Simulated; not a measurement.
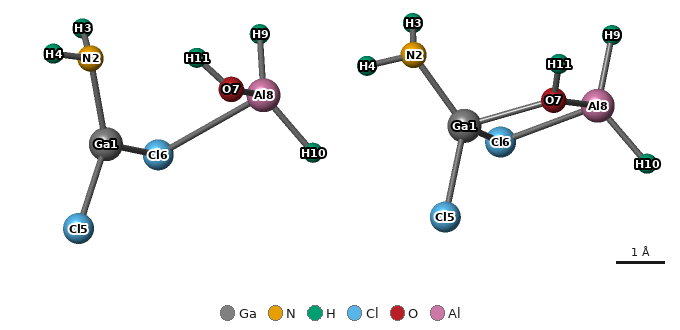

Two geometries of GaAlNH5OCl2, drawn at one scale. One is the start of a relaxation, the other its converged end. The picture is a ball-and-stick view, seen at a tilt.

Method: RKS PBE/def2-SVP. Settings: no spin polarisation; force threshold 0.03 eV/Å; at most 50 steps.

Which geometry has the lower energy?

The right one is the relaxed one. The run was meant to prepare an end point of a later path (reaction) calculation, from a guessed geometry; whether the relaxed structure still is that end point isn't judged here. After 12 accepted moves (14 points after the start) the energy has fallen by 23.8 kcal/mol. The largest force component goes from 1.2 to 0.011 eV/Å. The line search rejected the trial steps at points 10, 12 of the run, counted from 0. The atom that moves furthest after the best rigid fit is H4 (0.72 Å). Largest moves by element: H 0.72 Å, Cl 0.63 Å, Ga 0.62 Å, O 0.48 Å, N 0.36 Å, Al 0.34 Å. Some distances before and after: Ga1–O7 2.968 → 1.962 Å, Cl6–Al8 2.749 → 2.347 Å, Ga1–Cl6 2.210 → 2.395 Å, O7–Al8 1.759 → 1.876 Å. New bonds form, among them: Ga1–O7 (2.97 → 1.96 Å). Bond angles that change, for instance: Cl6–Al8–H9 94.9° → 109.4°, Cl6–Al8–H10 97.7° → 107.8°, O7–Al8–H9 118.6° → 108.9°. Among other motions, torsion angles change about O7–Al8 by about 65°. The run took 28 s on 4 threads of Arm Neoverse V2, with other jobs on the host, peak memory 0.24 GiB.
